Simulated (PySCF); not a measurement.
**F₃IZr (ZrIF3): density, localisation and related maps**

Input

```
{"job": {"kind": "uv", "xc": "wB97X-D", "basis": "def2-SVPD", "ip": true, "nstates": 10}, "charge": 0, "multiplicity": 1}
Zr     0.039972    -0.019388    -0.167034
I     -0.384840    -0.072992     2.511358
F      1.892359    -0.054419    -0.524588
F     -0.697605     1.552291    -0.905238
F     -0.775037    -1.515971    -0.976619
```

Run with:

```sh
OMP_NUM_THREADS=1 python probes_run.py task.json out
```

Geometry: PBE0-D3(BJ)/def2-SVP; core potentials replace the inner electrons of Zr and I.

The calculation used PySCF 2.14.0, wB97X-D/def2-SVPD, SCF density, gas phase, scalar-relativistic core potentials on the heavy atoms.

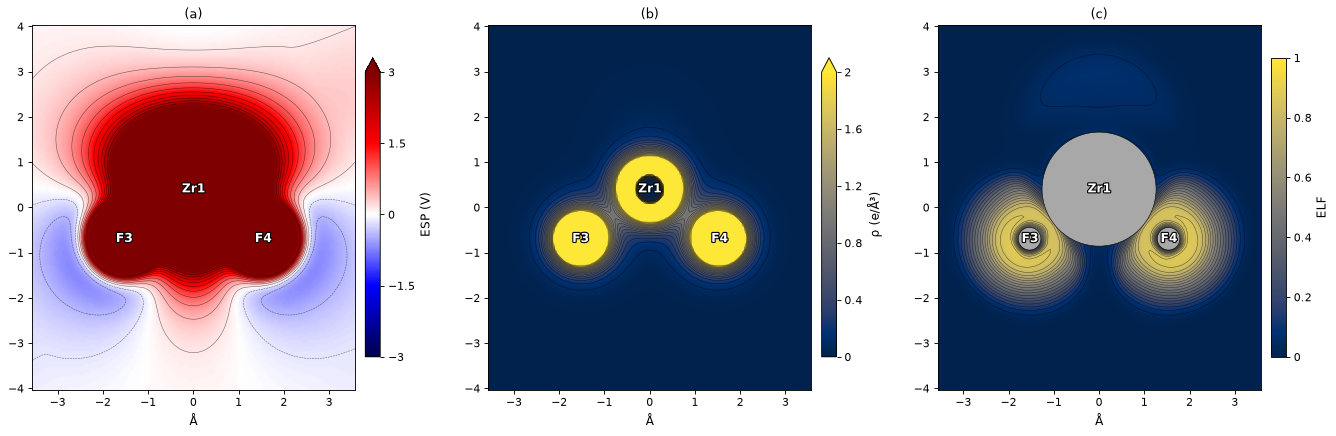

Figure 1. (a) molecular electrostatic potential; (b) electron density; (c) ELF on the plane of atoms F3, Zr1 and F4. Grey discs cover the atomic cores in the ELF map.

Interpret the plot.

Answer.
- Atoms in the plane: Zr and F.
- Zr–F (1.89 Å): the density is about 0.96 e/Å³ at the midpoint; the ELF peaks at about 0.85 in the valence shell of F, 0.5 Å from its nucleus, and drops to about 0.20 between the two atoms.
- In this plane, outside the dense part of the molecule, the potential is most negative (−0.7 V) near F3 and F4.

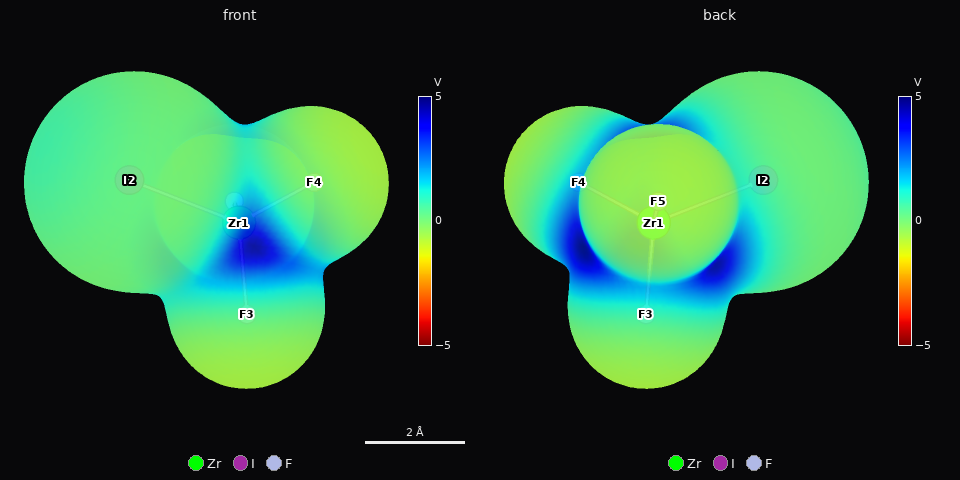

Figure 2. The electrostatic potential painted on the density surface at 0.002 e/bohr³, seen from the front and from behind; the colour scale runs from red (negative) to blue (positive).

Which sites attract a positive test charge, and which a negative one?

Answer. A positive charge is drawn to the negative regions and a negative charge to the positive ones. The most negative region (about −0.7 V) lies over F3, F4 and F5, the most positive (about +4.5 V) over Zr1. I2 shows a σ-hole: about +0.7 V at the tip opposite its bond, against about 0.0 V on its flanks.

How polar is the molecule by this calculation?

Answer. Its dipole moment is 0.14 D.

Run time: the TDDFT wB97X-D/def2-SVPD run behind this (5 atoms in its input) took 58 s of wall time on one thread of Arm Neoverse V2, with a peak memory of 0.68 GiB. The host was shared with other jobs, which can slow a run.
